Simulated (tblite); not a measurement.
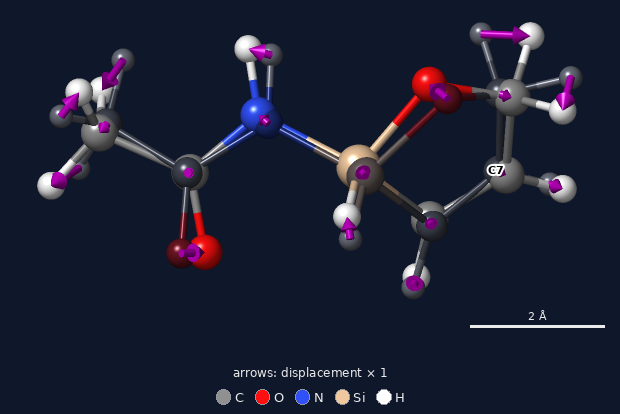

This is a relaxation of C$_{5}$H$_{9}$NO$_{2}$Si. The starting structure is drawn faded, the final one solid; purple arrows show the displacements, at their true length. The two geometries are superimposed by the best rigid fit.

Style: ball-and-stick. Shown face on.

These are results of GFN2-xTB geometry optimisation, gas phase in tblite, not measurements. 

**Atoms of which element are displaced furthest, and by how much?**

Hydrogen: up to 0.89 Å, against 0.51 Å for oxygen.

**What happened in the run?**

The atom that moves furthest after the best rigid fit is an H atom (0.89 Å). By element the largest moves are H 0.89 Å, O 0.51 Å, Si 0.29 Å, N 0.20 Å, C 0.20 Å. Some distances before and after: O–Si 3.021 → 2.690 Å, O–Si 1.724 → 1.644 Å, C–N 1.417 → 1.348 Å, C–O 1.344 → 1.400 Å. Among the angles between lasting bonds that change: C–C–H 132.0° → 123.5°, N–Si–C 111.4° → 119.7°, Si–C–H 122.0° → 129.7°. Among other motions, torsion angles change about C–C by about 45°, C–O by about 35°, O–Si by about 30°. The energy falls by 79.0 kJ/mol in 135 geometry steps. Cost: 1.9 s on 1 thread of Arm Neoverse N1, with other jobs on the host.
